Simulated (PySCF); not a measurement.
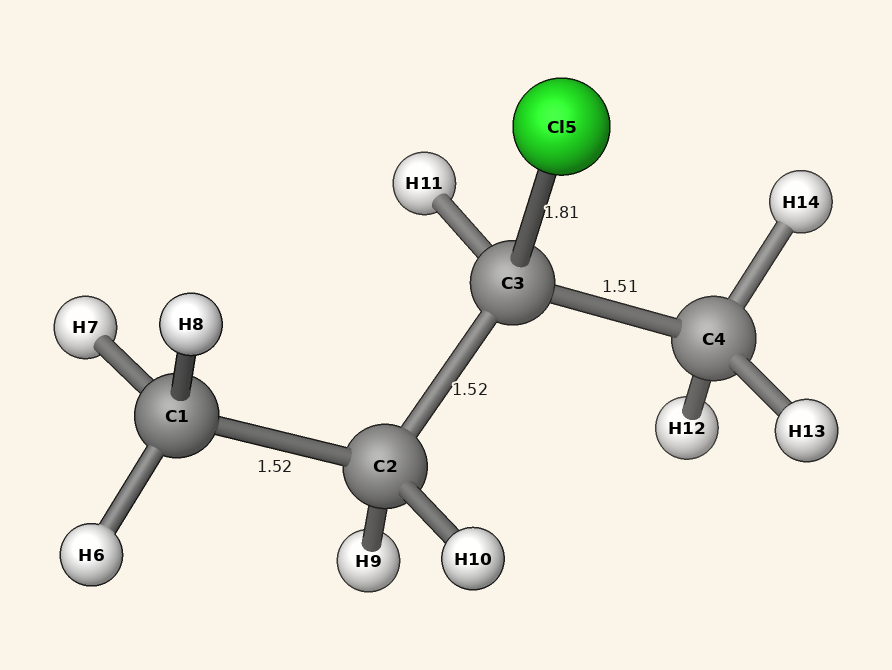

The numbers beside the sticks are distances in Å. Sticks don't show bond order. The computed structure is the end point of a PBE0-D3(BJ)/def2-SVP optimisation. No frequency run is at hand to confirm it as a minimum.

Q: Assign a bond order to each marked bond.

A: C1–C2 single; C2–C3 single; C3–C4 single; C3–Cl5 single.

Q: Write the SMILES.

A: CC[C@H](C)Cl

The PBE0-D3(BJ)/def2-SVP geometry optimisation behind this (14 atoms in its input) took 13 s of wall time on one thread (processor not recorded).
